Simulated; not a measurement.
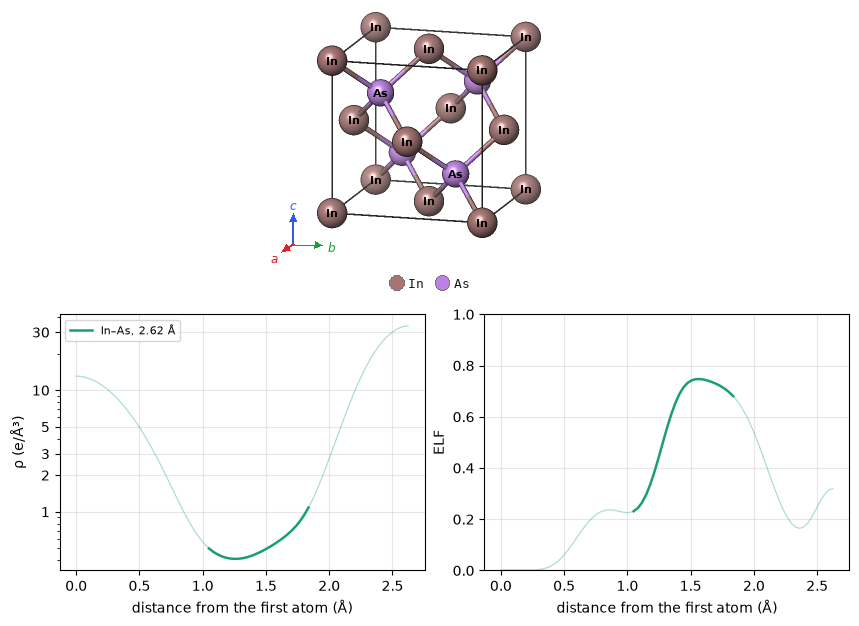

Figure. InAs. Valence pseudo-density and ELF along straight lines between neighbouring atoms. Thin, pale parts lie inside the atomic spheres. The structure is drawn too.

Space group F-43m; a generated structure, not necessarily the stable one.

Computed with an electronic-structure code, DFT PBE, scalar-relativistic, plane waves, PAW.

In a PAW calculation such maps are meaningful between the atoms, not at the nuclei.

### What can be read from the curves?

In–As (2.62 Å): ρ at the midpoint is about 0.41 e/Å³; the ELF peaks at about 0.75 between the atoms.

Timing: the PBE single point behind this (4 atoms in its input) needed 6.7 s on 4 threads of Intel Xeon Platinum 8488C (Sapphire Rapids), with a peak memory of 0.51 GiB. The host was shared, and the program was a development build.
